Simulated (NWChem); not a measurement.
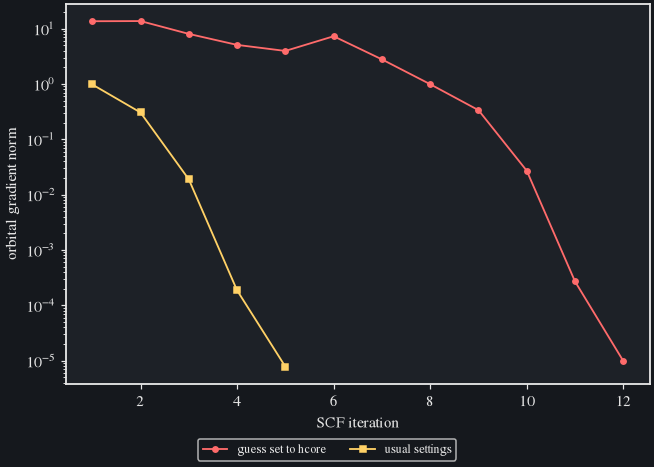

Two SCF runs that differ in one setting.
CH₆NOSb (SMILES NC[O][SbH2]); NWChem, RHF EOM-CCSD, 3-21G.

### How did each SCF end?

“usual settings” converged in 5 iterations. “guess set to hcore” converged in 12 iterations. A core-Hamiltonian guess ignores the electrons' repulsion and starts much further from the solution. Both end at the same energy within 1 meV.
